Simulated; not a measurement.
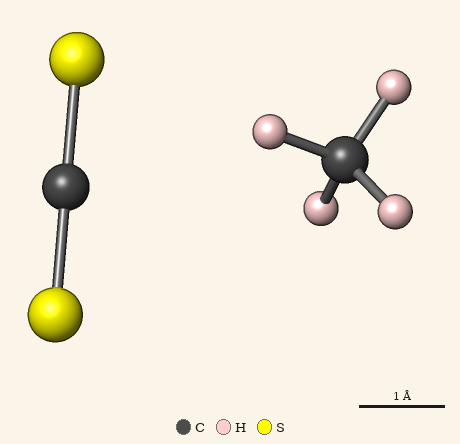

Starting structure of C₂H₄S₂ (coarse preliminary run). A ball-and-stick model, seen at a tilt.

Level of theory: RKS PBE-D4/def2-SVP.

Input
```yaml
crystal:
  periodic: [false, false, false]
  atoms:
    - {symbol: C, position_ang: [0.090900, 0.017900, -1.375000]}
    - {symbol: H, position_ang: [-0.760000, 0.443900, -1.890100]}
    - {symbol: H, position_ang: [0.574700, 0.784100, -0.783100]}
    - {symbol: H, position_ang: [0.792400, -0.375100, -2.099100]}
    - {symbol: H, position_ang: [-0.243700, -0.782100, -0.727200]}
    - {symbol: S, position_ang: [-1.224000, 1.076200, 2.118900]}
    - {symbol: C, position_ang: [-0.150500, -0.028900, 2.292400]}
    - {symbol: S, position_ang: [0.920300, -1.136100, 2.463200]}
basis:
  gaussian: {orbitals: def2-SVP}
hamiltonian: {xc: pbe, dispersion: d4}
relax: {f_tol: 0.03, max_steps: 250}
```

Command:
```bash
dft run in.yaml --threads 4 --pin off --events-out ev --progress --plain --max-ram 9574MiB
```

Q: Predict the outcome.

A: The atom that moves furthest after the best rigid fit is H5 (0.72 Å). Largest moves by element: H 0.72 Å, S 0.53 Å, C 0.11 Å. Some distances before and after: C1–H2 1.082 → 1.106 Å, C7–S8 1.550 → 1.570 Å. After 16 accepted moves (20 points after the start) the energy has fallen by 1.58 kcal/mol. The largest force component goes from 0.79 to 0.015 eV/Å. The line search rejected the trial steps at points 5, 7, 15, 16 of the run, counted from 0. The forces were under the threshold at step 4 (counted from 0), but the run went on from there.

Step by step:

```json
{"step": "0", "E − E(0), kcal/mol": "0.00", "largest force component, eV/Å": "0.7910", "note": ""}
{"step": "1", "E − E(0), kcal/mol": "-1.25", "largest force component, eV/Å": "0.3295", "note": ""}
{"step": "2", "E − E(0), kcal/mol": "-1.34", "largest force component, eV/Å": "0.2098", "note": ""}
{"step": "3", "E − E(0), kcal/mol": "-1.43", "largest force component, eV/Å": "0.0605", "note": ""}
{"step": "4", "E − E(0), kcal/mol": "-1.44", "largest force component, eV/Å": "0.0199", "note": ""}
{"step": "5", "E − E(0), kcal/mol": "-1.41", "largest force component, eV/Å": "0.2698", "note": "rejected"}
{"step": "6", "E − E(0), kcal/mol": "-1.47", "largest force component, eV/Å": "0.0643", "note": ""}
{"step": "7", "E − E(0), kcal/mol": "-1.46", "largest force component, eV/Å": "0.1907", "note": "rejected"}
{"step": "8", "E − E(0), kcal/mol": "-1.49", "largest force component, eV/Å": "0.0303", "note": ""}
{"step": "9", "E − E(0), kcal/mol": "-1.51", "largest force component, eV/Å": "0.0382", "note": ""}
{"step": "10", "E − E(0), kcal/mol": "-1.52", "largest force component, eV/Å": "0.0842", "note": ""}
{"step": "11", "E − E(0), kcal/mol": "-1.54", "largest force component, eV/Å": "0.0874", "note": ""}
{"step": "12", "E − E(0), kcal/mol": "-1.55", "largest force component, eV/Å": "0.0497", "note": ""}
{"step": "13", "E − E(0), kcal/mol": "-1.56", "largest force component, eV/Å": "0.0301", "note": ""}
{"step": "14", "E − E(0), kcal/mol": "-1.57", "largest force component, eV/Å": "0.0621", "note": ""}
{"step": "15", "E − E(0), kcal/mol": "-1.57", "largest force component, eV/Å": "0.1216", "note": "rejected"}
{"step": "16", "E − E(0), kcal/mol": "-1.57", "largest force component, eV/Å": "0.1060", "note": "rejected"}
{"step": "17", "E − E(0), kcal/mol": "-1.57", "largest force component, eV/Å": "0.0055", "note": ""}
{"step": "18", "E − E(0), kcal/mol": "-1.58", "largest force component, eV/Å": "0.0146", "note": ""}
{"step": "19", "E − E(0), kcal/mol": "-1.58", "largest force component, eV/Å": "0.0461", "note": ""}
{"step": "20", "E − E(0), kcal/mol": "-1.58", "largest force component, eV/Å": "0.0154", "note": ""}
```

The structure at the end:

```xyz
8

C     0.1511    0.0265   -1.3982
H    -0.9476   -0.0171   -1.5217
H     0.4381    1.0258   -1.0210
H     0.6406   -0.1566   -2.3732
H     0.4700   -0.7448   -0.6719
S    -0.9786    1.3326    2.1355
C    -0.2510   -0.0444    2.3298
S     0.4776   -1.4220    2.5206
```

The end point in the same view:

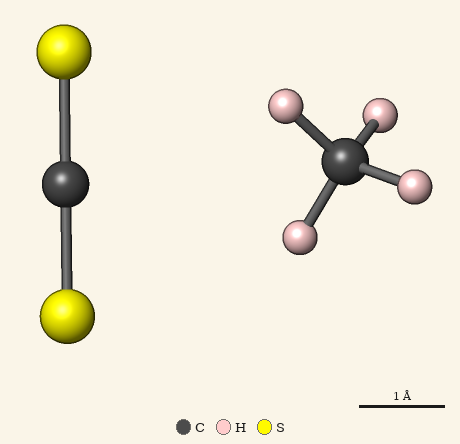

Limits of the set-up: the start holds two separate molecules, 3.1 Å apart at their closest, whose relative position is a soft coordinate.

Timing: the run behind this (8 atoms in its input) needed 13 s (wall time) on 4 threads of Arm Neoverse V1. The host was shared with other jobs. The program was a development build.
